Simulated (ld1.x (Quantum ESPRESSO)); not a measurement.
# Cu: generating and testing a TM potential

Task: generate the file, and judge it by its errors in other configurations, its logarithmic derivatives, its ghosts and its cutoff.

The numbers are computed with ld1.x (Quantum ESPRESSO) 7.5 (LDA (PW92), scalar-relativistic, spin-unpolarised reference atom).

## 1. Starting point

Typed settings, in words:

* element: copper (Cu, Z = 29)
* type: norm-conserving Troullier–Martins (Kleinman–Bylander form)
* frozen core: [Ne]
* valence charge: 19
* reference configuration: 3s2 3p6 3d10 4s0.5 4p0.5
* partial waves: 3s (bound): rc 0.80 bohr; 3p (bound): rc 0.90 bohr; 3d (bound): rc 0.70 bohr
* occupied shells without a wave: 4p, 4s
* local potential: all-electron potential smoothed inside 0.55 bohr (lloc = -1)
* core correction: Bessel-smoothed model core inside 0.55 bohr

The nodes and maxima of the atom's own shells, from an earlier all-electron run, set the scale for the radii.

All-electron outer shells of the reference configuration (LDA (PW92), scalar-relativistic, ld1.x):

```
shell  level (eV)  outermost node (bohr)  outermost maximum (bohr)
   2s    -1061.44                   0.07                      0.20
   2p     -917.48                      –                      0.16
   3s     -115.28                   0.29                      0.61
   3p      -73.16                   0.26                      0.62
   3d       -6.44                      –                      0.60
   4s       -5.66                   0.89                      2.21
   4p       -1.41                   0.97                      3.39
```

## 2. Generation

Cu.in

```
 &input
   title='Cu', zed=29., rel=1, dft='PW', iswitch=3,
   config='[Ar] 3d10 4s0.5 4p0.5',
   nld=3, rlderiv=1.00, eminld=-10.0, emaxld=5.0, deld=0.04
 /
 &inputp
   pseudotype=2, tm=.true., lloc=-1, rcloc=0.55,
   nlcc=.true., new_core_ps=.true., rcore=0.55,
   file_pseudopw='Cu.UPF', file_wfcaegen='ae.wfc', file_wfcncgen='nc.wfc', file_beta='beta', file_chi='chi'
 /
3
3S  1  0   2.00   0.00  0.80  0.80  0.0
3P  2  1   6.00   0.00  0.90  0.90  0.0
3D  3  2  10.00   0.00  0.70  0.70  0.0
 &test
   configts(1)='3s2 3p6 3d10 4s0.5 4p0.5'
 /
```

Command:

```
$ ld1.x < Cu.in > Cu.out
```

The output, Cu.out (without the banner and most projector matrices):

```text
     Program LD1 v.7.5
     --------------------------- All-electron run ----------------------------

     Cu
     scalar relativistic calculation

     atomic number is 29.00
     dft =PW   lsd =0 sic =0 latt =0  beta=0.20 tr2=1.0E-14
     Exchange-correlation= PW
                           (   1   4   0   0   0   0   0)
     mesh =1199 r(mesh) = 100.25372 a.u. xmin = -7.00 dx = 0.01250
     1 Ry =  13.60569312 eV, c = 137.03599908

     n l     nl                  e(Ry)          e(Ha)          e(eV)
     1 0     1S 1( 2.00)      -649.3222      -324.6611     -8834.4784
     2 0     2S 1( 2.00)       -78.0144       -39.0072     -1061.4396
     2 1     2P 1( 6.00)       -67.4334       -33.7167      -917.4784
     3 0     3S 1( 2.00)        -8.4726        -4.2363      -115.2752
     3 1     3P 1( 6.00)        -5.3775        -2.6887       -73.1645
     3 2     3D 1(10.00)        -0.4735        -0.2368        -6.4426
     4 0     4S 1( 0.50)        -0.4159        -0.2080        -5.6592
     4 1     4P 1( 0.50)        -0.1033        -0.0517        -1.4060

     final scf error:  9.6E-16 reached in  27 iterations

     Etot =   -3304.374123 Ry,   -1652.187062 Ha,  -44958.300287 eV

     Ekin =    3352.123618 Ry,    1676.061809 Ha,   45607.965259 eV
     Encl =   -7959.705361 Ry,   -3979.852681 Ha, -108297.308497 eV
     Eh   =    1432.946388 Ry,     716.473194 Ha,   19496.228810 eV
     Exc  =    -129.738768 Ry,     -64.869384 Ha,   -1765.185859 eV

     normalization and overlap integrals

     s(1S/1S) =  1.000000  <r> =   0.0522  <r2> =    0.0037  r(max) =   0.0341
     s(2S/2S) =  1.000000  <r> =   0.2357  <r2> =    0.0655  r(max) =   0.1960
     s(2P/2P) =  1.000000  <r> =   0.2066  <r2> =    0.0524  r(max) =   0.1585
     s(3S/3S) =  1.000000  <r> =   0.7135  <r2> =    0.5893  r(max) =   0.6112
     s(3P/3P) =  1.000000  <r> =   0.7505  <r2> =    0.6676  r(max) =   0.6189
     s(3D/3D) =  1.000000  <r> =   1.0378  <r2> =    1.5287  r(max) =   0.6036
     s(4S/4S) =  1.000000  <r> =   2.8387  <r2> =    9.4982  r(max) =   2.2149
     s(4P/4P) =  1.000000  <r> =   4.6781  <r2> =   26.8502  r(max) =   3.3879

     ------------------------ End of All-electron run ------------------------

     --------------------- Generating NC pseudopotential ---------------------

      Generating local potential from pseudized AE potential:
      Matching radius rcloc =   0.5500

      Local pseudo, rcloc= 0.553 Estimated cut-off energy=    79.72 Ry

      Computing core charge for nlcc:

       r > 0.55 : true rho core
      Core charge pseudized with two Bessel functions
      Integrated core pseudo-charge :   2.85

      Wfc   3S  rcut= 0.805  Using Troullier-Martins method

      Wfc   3P  rcut= 0.889  Using Troullier-Martins method

      Wfc   3D  rcut= 0.693  Using Troullier-Martins method

     ------------------- End of pseudopotential generation -------------------

     [... the all-electron block is printed once more ...]


     Computing logarithmic derivative in   1.00147
     Computing logarithmic derivative in   1.00147
     Computing the partial wave expansion
     R is outside the sphere for l=    0 j= 0.00
     R is outside the sphere for l=    1 j= 0.00
     R is outside the sphere for l=    2 j= 0.00

     ---------------------- Testing the pseudopotential ----------------------

     Cu
     scalar relativistic calculation

     atomic number is 29.00   valence charge is 19.00
     dft =PW   lsd =0 sic =0 latt =0  beta=0.20 tr2=1.0E-14
     mesh =1199 r(mesh) = 100.25372 xmin = -7.00 dx = 0.01250

     n l     nl             e AE (Ry)        e PS (Ry)    De AE-PS (Ry)
     1 0     3S   1( 2.00)       -8.47257       -8.47276        0.00018
     2 1     3P   1( 6.00)       -5.37749       -5.37760        0.00011
     3 2     3D   1(10.00)       -0.47352       -0.47336       -0.00016
     2 0     4S   1( 0.50)       -0.41594       -0.47426        0.05832  !
     3 1     4P   1( 0.50)       -0.10334       -0.10395        0.00062

     eps = 2.9E-15  iter = 13

     Etot =   -3304.374123 Ry,   -1652.187062 Ha,  -44958.300287 eV
     Etotps =  -400.702129 Ry,    -200.351064 Ha,   -5451.830194 eV

     Ekin =     249.332033 Ry,     124.666016 Ha,    3392.335123 eV
     Encl =    -989.365467 Ry,    -494.682733 Ha,  -13461.002929 eV
     Ehrt =     351.742911 Ry,     175.871456 Ha,    4785.706111 eV
     Ecxc =     -45.203889 Ry,     -22.601945 Ha,    -615.030248 eV
     (Ecc =      -5.237039 Ry,      -2.618520 Ha,     -71.253546 eV)
     Epseu=      32.792284 Ry,      16.396142 Ha,     446.161749 eV

     ---------------------- End of pseudopotential test ----------------------
```

It took 1.8 s on 1 thread, shared host. This counts the later configuration tests of the new file too.

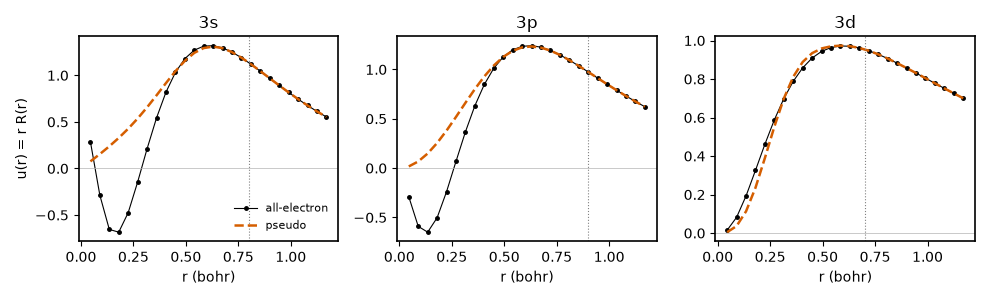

Bound waves of the atom and their pseudo partners (3s, 3p, 3d), with the matching radii dotted. The curves join 26 sampled radii, too few to resolve the innermost nodes.

## 3. Testing the new file in other configurations

Cu.test.in

```
 &input
   title='Cu', zed=29., rel=1, dft='PW', iswitch=2,
   config='[Ar] 3d10 4s0.5 4p0.5'
 /
 &test
   file_pseudo='Cu.UPF', nconf=10,
   configts(1)='3s2 3p6 3d10 4s0.5 4p0.5',
   configts(2)='3s2 3p6 3d10 4s1 4p0',
   configts(3)='3s2 3p6 3d10 4s0 4p0',
   configts(4)='3s2 3p6 3d9 4s0 4p0',
   configts(5)='3s2 3p6 3d9 4s1 4p0',
   configts(6)='3s1 3p6 3d10 4s1 4p0',
   configts(7)='3s2 3p5 3d10 4s1 4p0',
   configts(8)='3s2 3p6 3d10 4s0.5 4p0',
   configts(9)='3s2 3p6 3d10 4s0.5 4p0.5', lsdts(9)=1,
   configts(10)='3s2 3p6 3d10 4s1 4p0', lsdts(10)=1
 /
```

Command:

```
$ ld1.x < Cu.test.in > Cu.test.out
```

Cu.test.out, the pseudopotential blocks:

```text
     ---------------------- Testing the pseudopotential ----------------------

     Cu
     scalar relativistic calculation

     atomic number is 29.00   valence charge is 19.00
     dft =PW   lsd =0 sic =0 latt =0  beta=0.20 tr2=1.0E-14
     mesh =1199 r(mesh) = 100.25372 xmin = -7.00 dx = 0.01250

     n l     nl             e AE (Ry)        e PS (Ry)    De AE-PS (Ry)
     1 0     3S   1( 2.00)       -8.47257       -8.47276        0.00018
     2 1     3P   1( 6.00)       -5.37749       -5.37760        0.00011
     3 2     3D   1(10.00)       -0.47352       -0.47336       -0.00016
     2 0     4S   1( 0.50)       -0.41594       -0.47426        0.05832  !
     3 1     4P   1( 0.50)       -0.10334       -0.10395        0.00062

     eps = 2.3E-15  iter = 13

     Etot =   -3304.374123 Ry,   -1652.187062 Ha,  -44958.300287 eV
     Etotps =  -400.702129 Ry,    -200.351064 Ha,   -5451.830197 eV

     Ekin =     249.332032 Ry,     124.666016 Ha,    3392.335118 eV
     Encl =    -989.365467 Ry,    -494.682733 Ha,  -13461.002928 eV
     Ehrt =     351.742912 Ry,     175.871456 Ha,    4785.706113 eV
     Ecxc =     -45.203889 Ry,     -22.601945 Ha,    -615.030248 eV
     (Ecc =      -5.237039 Ry,      -2.618520 Ha,     -71.253546 eV)
     Epseu=      32.792284 Ry,      16.396142 Ha,     446.161748 eV

     ---------------------- End of pseudopotential test ----------------------

     ---------------------- Testing the pseudopotential ----------------------

     Cu
     [...]
     n l     nl             e AE (Ry)        e PS (Ry)    De AE-PS (Ry)
     1 0     3S   1( 2.00)       -8.38986       -8.37516       -0.01471  !
     2 1     3P   1( 6.00)       -5.29423       -5.27977       -0.01446  !
     3 2     3D   1(10.00)       -0.39130       -0.37709       -0.01422  !
     2 0     4S   1( 1.00)       -0.35707       -0.40362        0.04656  !
     3 1     4P   1( 0.00)       -0.05745       -0.06310        0.00565  !

     eps = 5.7E-15  iter = 19

     Etot =   -3304.526658 Ry,   -1652.263329 Ha,  -44960.375630 eV
     Etotps =  -400.879977 Ry,    -200.439988 Ha,   -5454.249941 eV
     dEtot_ae =      -0.152535 Ry
     dEtot_ps =      -0.177848 Ry,   Delta E=       0.025313 Ry

     [...]
     ---------------------- End of pseudopotential test ----------------------

     ---------------------- Testing the pseudopotential ----------------------

     Cu
     [...]
     n l     nl             e AE (Ry)        e PS (Ry)    De AE-PS (Ry)
     1 0     3S   1( 2.00)       -9.02830       -9.06580        0.03750  !
     2 1     3P   1( 6.00)       -5.93485       -5.97154        0.03669  !
     3 2     3D   1(10.00)       -1.02948       -1.06475        0.03527  !
     2 0     4S   1( 0.00)       -0.89312       -1.00247        0.10935  !
     3 1     4P   1( 0.00)       -0.48709       -0.53348        0.04639  !

     eps = 5.6E-15  iter = 11

     Etot =   -3303.907250 Ry,   -1651.953625 Ha,  -44951.948146 eV
     Etotps =  -400.185478 Ry,    -200.092739 Ha,   -5444.800804 eV
     dEtot_ae =       0.466874 Ry
     dEtot_ps =       0.516651 Ry,   Delta E=      -0.049777 Ry

     [...]
     ---------------------- End of pseudopotential test ----------------------

     ---------------------- Testing the pseudopotential ----------------------

     Cu
     [...]
     n l     nl             e AE (Ry)        e PS (Ry)    De AE-PS (Ry)
     1 0     3S   1( 2.00)      -10.27484      -10.32188        0.04705  !
     2 1     3P   1( 6.00)       -7.17158       -7.21775        0.04617  !
     3 2     3D   1( 9.00)       -2.20390       -2.24844        0.04453  !
     2 0     4S   1( 0.00)       -1.65698       -1.84732        0.19034  !
     3 1     4P   1( 0.00)       -1.13058       -1.19917        0.06859  !

     eps = 4.8E-15  iter = 11

     Etot =   -3302.313118 Ry,   -1651.156559 Ha,  -44930.258882 eV
     Etotps =  -398.550895 Ry,    -199.275448 Ha,   -5422.561177 eV
     dEtot_ae =       2.061005 Ry
     dEtot_ps =       2.151233 Ry,   Delta E=      -0.090228 Ry

     [...]
     ---------------------- End of pseudopotential test ----------------------

     ---------------------- Testing the pseudopotential ----------------------

     Cu
     [...]
     n l     nl             e AE (Ry)        e PS (Ry)    De AE-PS (Ry)
     1 0     3S   1( 2.00)       -9.47312       -9.44178       -0.03134  !
     2 1     3P   1( 6.00)       -6.36923       -6.33923       -0.03000  !
     3 2     3D   1( 9.00)       -1.41168       -1.38276       -0.02892  !
     2 0     4S   1( 1.00)       -1.02369       -1.11646        0.09277  !
     3 1     4P   1( 0.00)       -0.58057       -0.59110        0.01053  !

     eps = 4.9E-15  iter = 19

     Etot =   -3303.651818 Ry,   -1651.825909 Ha,  -44948.472821 eV
     Etotps =  -400.024654 Ry,    -200.012327 Ha,   -5442.612689 eV
     dEtot_ae =       0.722305 Ry
     dEtot_ps =       0.677474 Ry,   Delta E=       0.044831 Ry

     [...]
     ---------------------- End of pseudopotential test ----------------------

     ---------------------- Testing the pseudopotential ----------------------

     Cu
     [...]
     n l     nl             e AE (Ry)        e PS (Ry)    De AE-PS (Ry)
     1 0     3S   1( 1.00)       -9.56811       -9.52873       -0.03938  !
     2 1     3P   1( 6.00)       -6.46128       -6.42262       -0.03867  !
     3 2     3D   1(10.00)       -1.48158       -1.45050       -0.03108  !
     2 0     4S   1( 1.00)       -1.03022       -1.12615        0.09592  !
     3 1     4P   1( 0.00)       -0.58288       -0.59271        0.00983  !

     eps = 1.7E-15  iter = 15

     Etot =   -3295.579717 Ry,   -1647.789858 Ha,  -44838.646287 eV
     Etotps =  -391.955867 Ry,    -195.977934 Ha,   -5332.831248 eV
     dEtot_ae =       8.794407 Ry
     dEtot_ps =       8.746261 Ry,   Delta E=       0.048145 Ry

     [...]
     ---------------------- End of pseudopotential test ----------------------

     ---------------------- Testing the pseudopotential ----------------------

     Cu
     [...]
     n l     nl             e AE (Ry)        e PS (Ry)    De AE-PS (Ry)
     1 0     3S   1( 2.00)       -9.55449       -9.51592       -0.03857  !
     2 1     3P   1( 5.00)       -6.44917       -6.41062       -0.03856  !
     3 2     3D   1(10.00)       -1.47073       -1.44112       -0.02961  !
     2 0     4S   1( 1.00)       -1.03094       -1.12560        0.09466  !
     3 1     4P   1( 0.00)       -0.58355       -0.59347        0.00992  !

     eps = 3.6E-15  iter = 19

     Etot =   -3298.685955 Ry,   -1649.342978 Ha,  -44880.908818 eV
     Etotps =  -395.061581 Ry,    -197.530790 Ha,   -5375.086630 eV
     dEtot_ae =       5.688168 Ry
     dEtot_ps =       5.640548 Ry,   Delta E=       0.047620 Ry

     [...]
     ---------------------- End of pseudopotential test ----------------------

     ---------------------- Testing the pseudopotential ----------------------

     Cu
     [...]
     n l     nl             e AE (Ry)        e PS (Ry)    De AE-PS (Ry)
     1 0     3S   1( 2.00)       -8.69366       -8.70192        0.00827  !
     2 1     3P   1( 6.00)       -5.59907       -5.60720        0.00814  !
     3 2     3D   1(10.00)       -0.69561       -0.70337        0.00776  !
     2 0     4S   1( 0.50)       -0.61662       -0.69025        0.07364  !
     3 1     4P   1( 0.00)       -0.26077       -0.28094        0.02017  !

     eps = 7.1E-15  iter = 14

     Etot =   -3304.284200 Ry,   -1652.142100 Ha,  -44957.076812 eV
     Etotps =  -400.607678 Ry,    -200.303839 Ha,   -5450.545133 eV
     dEtot_ae =       0.089924 Ry
     dEtot_ps =       0.094450 Ry,   Delta E=      -0.004527 Ry

     [...]
     ---------------------- End of pseudopotential test ----------------------

     ---------------------- Testing the pseudopotential ----------------------

     Cu
     [...]
     n l     nl             e AE (Ry)        e PS (Ry)    De AE-PS (Ry)
     1 0     3S   1( 1.00)       -8.46380       -8.46708        0.00328
     2 1     3P   1( 3.00)       -5.36916       -5.37224        0.00309
     3 2     3D   1( 5.00)       -0.46966       -0.47216        0.00250
     2 0     4S   1( 0.50)       -0.43328       -0.48894        0.05566  !
     3 1     4P   1( 0.50)       -0.11699       -0.11514       -0.00186
     1 0     3S   2( 1.00)       -8.46578       -8.46695        0.00117
     2 1     3P   2( 3.00)       -5.37027       -5.37145        0.00118
     3 2     3D   2( 5.00)       -0.46180       -0.46299        0.00119
     2 0     4S   2( 0.00)       -0.38186       -0.44798        0.06611  !
     3 1     4P   2( 0.00)       -0.07576       -0.08471        0.00895  !

     eps = 2.9E-15  iter = 18

     Etot =   -3304.385566 Ry,   -1652.192783 Ha,  -44958.455976 eV
     Etotps =  -400.711028 Ry,    -200.355514 Ha,   -5451.951282 eV
     dEtot_ae =      -0.011443 Ry
     dEtot_ps =      -0.008900 Ry,   Delta E=      -0.002543 Ry

     [...]
     ---------------------- End of pseudopotential test ----------------------

     ---------------------- Testing the pseudopotential ----------------------

     Cu
     [...]
     n l     nl             e AE (Ry)        e PS (Ry)    De AE-PS (Ry)
     1 0     3S   1( 1.00)       -8.38405       -8.37214       -0.01191  !
     2 1     3P   1( 3.00)       -5.28906       -5.27723       -0.01183  !
     3 2     3D   1( 5.00)       -0.39214       -0.38032       -0.01181  !
     2 0     4S   1( 1.00)       -0.38067       -0.42445        0.04378  !
     3 1     4P   1( 0.00)       -0.07233       -0.07373        0.00140
     1 0     3S   2( 1.00)       -8.38603       -8.37077       -0.01526  !
     2 1     3P   2( 3.00)       -5.28980       -5.27492       -0.01488  !
     3 2     3D   2( 5.00)       -0.38084       -0.36641       -0.01442  !
     2 0     4S   2( 0.00)       -0.32150       -0.37520        0.05369  !
     3 1     4P   2( 0.00)       -0.03463       -0.04502        0.01039  !

     eps = 6.2E-15  iter = 18

     Etot =   -3304.541259 Ry,   -1652.270630 Ha,  -44960.574283 eV
     Etotps =  -400.892232 Ry,    -200.446116 Ha,   -5454.416680 eV
     dEtot_ae =      -0.167136 Ry
     dEtot_ps =      -0.190103 Ry,   Delta E=       0.022967 Ry

     [...]
     ---------------------- End of pseudopotential test ----------------------
```

The tests as a table, with energies relative to 3s2 3p6 3d10 4s0.5 4p0.5. Spin-polarised rows fill open shells by Hund's rule and count from the unpolarised reference.

| valence configuration | charge | ΔE all-electron (eV) | error AE − PS (meV) |
| --- | --- | --- | --- |
| 3s2 3p6 3d10 4s1 4p0 | 0 | -2.075 | +344 |
| 3s2 3p6 3d10 4s0 4p0 | +1 | 6.352 | -677 |
| 3s2 3p6 3d9 4s0 4p0 | +2 | 28.041 | -1228 |
| 3s2 3p6 3d9 4s1 4p0 | +1 | 9.827 | +610 |
| 3s1 3p6 3d10 4s1 4p0 | +1 | 119.654 | +655 |
| 3s2 3p5 3d10 4s1 4p0 | +1 | 77.391 | +648 |
| 3s2 3p6 3d10 4s0.5 4p0 | +0.5 | 1.223 | -62 |
| 3s2 3p6 3d10 4s0.5 4p0.5 (spin-polarised) | 0 | -0.156 | -35 |
| 3s2 3p6 3d10 4s1 4p0 (spin-polarised) | 0 | -2.274 | +312 |

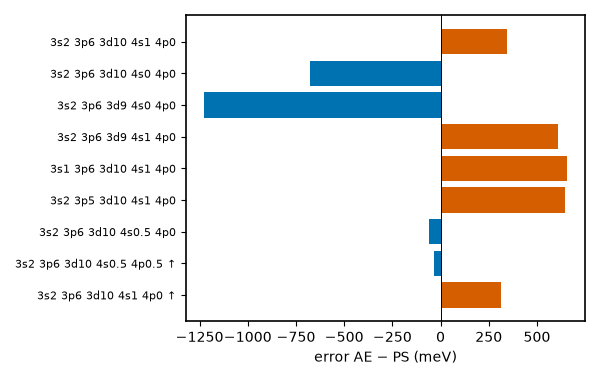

Error of the potential in each test configuration; ↑ marks spin-polarised tests.

## 4. Does it scatter like the atom?

Taken from the files of the generation run. The phase is arctan(r·u′/u) with u = r·R, unwrapped, with energies in Ry. A pole is an energy at which the radial function vanishes at the test radius. The pseudo phase is shifted by a multiple of π to meet the all-electron one at the reference energy. Levels narrower than the energy grid can be missing from the poles. The last column is the largest difference on the grid between −1 and +1 Ry.

| channel | radius (bohr) | reference (Ry) | poles AE | poles PS | window around the reference with phases within 0.05 rad (Ry) | largest difference near zero (rad) |
| --- | --- | --- | --- | --- | --- | --- |
| s | 1.00 | -8.47 | -3.97 | -4.20, 3.78 | below -0.6 | 0.128 |
| p | 1.00 | -5.38 | -0.62 | -0.68 | the whole range | 0.003 |
| d | 1.00 | -0.47 | 4.05 | 4.07 | the whole range | 0.000 |

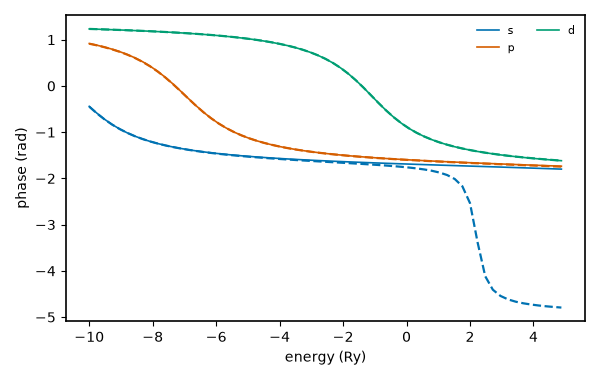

All-electron (solid) and pseudo (dashed) phases against energy.

## 5. Cutoff and ghost test in a Bessel basis

A separate test, outside the generator: the pseudo-atom's Hamiltonian at the reference potential is diagonalised in spherical Bessel functions j_l(qr) that vanish at 20 bohr, with q² up to the cutoff.

All-electron valence levels (Ry): 3s -8.4726, 4s -0.4159, 3p -5.3775, 4p -0.1033, 3d -0.4735. The lowest levels of each channel (Ry) by cutoff; the last column sums, over occupied levels, occupation times the distance from the level at 400 Ry. A positive value at high cutoff is not a bound level.

| cutoff (Ry) | s #1 | s #2 | p #1 | p #2 | d #1 | f #1 | Σ f·Δε (mRy) |
| --- | --- | --- | --- | --- | --- | --- | --- |
| 8 | -6.7392 | -0.2916 | -1.2780 | -0.0303 | 0.0357 | 0.0905 | 33280.3 |
| 25 | -8.0174 | -0.4209 | -4.0522 | -0.0764 | 0.0354 | 0.0905 | 13987.4 |
| 50 | -8.1819 | -0.4251 | -5.2350 | -0.0997 | 0.0348 | 0.0904 | 6542.5 |
| 100 | -8.4439 | -0.4282 | -5.3751 | -0.1039 | 0.0312 | 0.0904 | 5138.3 |
| 180 | -8.4615 | -0.4467 | -5.3775 | -0.1039 | -0.2460 | 0.0904 | 2307.3 |
| 400 | -8.4726 | -0.4742 | -5.3776 | -0.1039 | -0.4731 | 0.0904 | 0.0 |

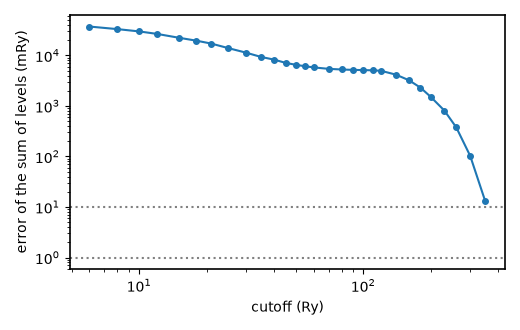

Occupation-weighted error of the valence levels against the cutoff; the dotted lines mark 10 and 1 mRy.

The sum stays within 10 mRy only somewhere over 300 Ry and within 1 mRy only somewhere over 300 Ry. The sum leaves out empty levels, which can need more. Ghost test: no level below the all-electron spectrum of its channel (s, p, d, f tested).

## 6. Summary of results

| quantity | value |
| --- | --- |
| cutoffs for 10 and 1 mRy, occupied levels | over 300 Ry and over 300 Ry |
| bound ghosts | none found |
| largest miss of a reference level | 793 meV (4s) |
| largest test error (AE − PS), unpolarised tests | -1228 meV, for 3s2 3p6 3d9 4s0 4p0 |
| largest phase difference near zero energy, channels read | 0.128 rad |

Already in the reference configuration the 4s level is off by 793 meV; it has no partial wave or projector of its own. By total energies transferability is poor: the largest error is 1228 meV on 28.0 eV, for 3s2 3p6 3d9 4s0 4p0. The potential is very hard: the looser tolerance needs over 300 Ry. The slowest occupied level is 3d: taken alone it needs over 300 Ry to come within 1 mRy, against 300 Ry for 4s. No bound ghost shows below the valence levels. Near zero energy the largest phase difference among the channels read is 0.13 rad, in the s channel. All of this concerns the isolated atom, not yet a solid.
